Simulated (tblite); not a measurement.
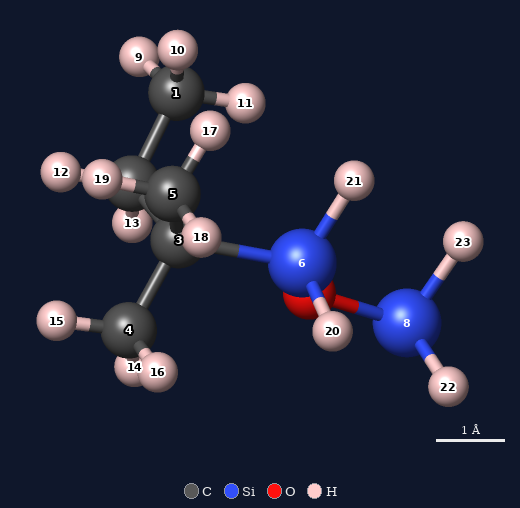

The input geometry (ball-and-stick view, seen at a tilt; atoms are numbered from 1 in the order of the input).

**Relaxed scan, with input and output: C$_{5}$H$_{15}$OSi$_{2}$ (charge −1)**

C$_{5}$H$_{15}$OSi$_{2}$, charge −1, computed with GFN2-xTB relaxed scan under a harmonic restraint, gas phase (tblite 0.8.0).

## The input
```
{"job": {"xc": "GFN2-xTB", "basis": "xTB", "coordinate": [["t", [22, 6, 21, 7], 0.3333333333333333], ["t", [6, 21, 22, 7], 0.3333333333333333], ["t", [21, 22, 6, 7], 0.3333333333333333]], "kind": "drive"}, "charge": -1, "multiplicity": 1}
C     -1.676538     1.512241    -0.322905
C     -1.215059     0.202773    -0.948351
C     -0.384635    -0.692607    -0.030604
C      0.058057    -1.903092    -0.844387
C     -1.217374    -1.185718     1.141366
Si     1.161875     0.193221     0.640130
O      1.864155     0.926690    -0.541741
Si     3.339877     1.921479    -0.530352
H     -2.256330     2.091842    -1.042620
H     -2.300742     1.336553     0.551697
H     -0.814004     2.100131    -0.023497
H     -2.096569    -0.352669    -1.306156
H     -0.601681     0.443820    -1.820349
H      0.699543    -1.589400    -1.665633
H     -0.798991    -2.442796    -1.263149
H      0.622593    -2.595879    -0.221521
H     -1.513984    -0.363080     1.788382
H     -0.635401    -1.883120     1.742808
H     -2.122660    -1.701801     0.803490
H      1.974955    -0.860659     1.293328
H      0.729625     1.061454     1.760562
H      4.214484     0.982793     0.243537
H      2.964053     2.824807     0.606042
```

The first line tells a small driver script what to run in tblite; the rest is the geometry in Å.

Machine: 1 CPU thread, shared host.

Command:
```bash
OMP_NUM_THREADS=1 python <driver script> task.json out
```

## Log
```
point  coordinate     E/eV
  0    -40.300     -710.71464
  1    -30.000     -710.33607
  2    -17.500     -709.78938
  3     -0.900     -709.43037
  4     13.900     -709.46002
  5     29.900     -710.17678
  6     40.100     -710.57776
  7     48.500     -710.71178
```

## Summary

```tsv
quantity	value
outcome	converged
wall time	3.1 s
peak memory	0.18 GiB
```

Hardware: one thread of Arm Neoverse V2. The machine was shared with other jobs.
